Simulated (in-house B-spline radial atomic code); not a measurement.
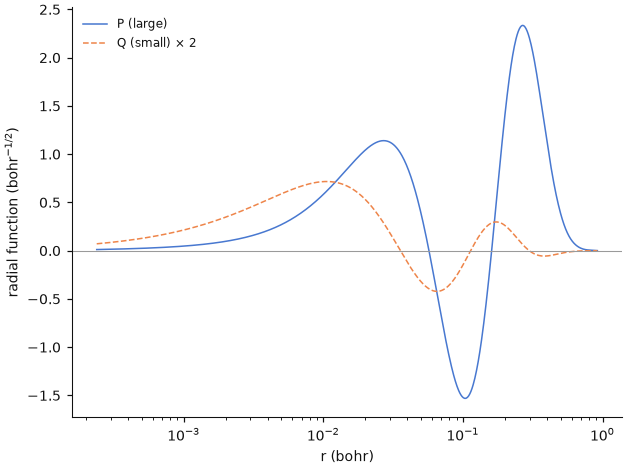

System: Po⁷⁸⁺ (Z = 84, 6 electrons), configuration [He] 2s1 2p2 4p1 (2p3/2: 2, 4p1/2: 1). Method: Dirac-Hartree-Fock, average of configuration, Fermi nucleus, basis-set limit; computed with an in-house B-spline radial code.

The plot shows the large and small radial components of the 4p1/2 spinor.

### Read the plot.

The spinor has κ = 1: the large component has l = 1 and 2 radial nodes (r = 0.0571 and 0.161 bohr), the small one has l = 0. The small component carries 0.58 % of the norm; ⟨r⟩ = 0.262 bohr and the eigenvalue is −5832 eV.

Run time: the calculation behind this took 0.24 s of wall time on one thread (processor not recorded).
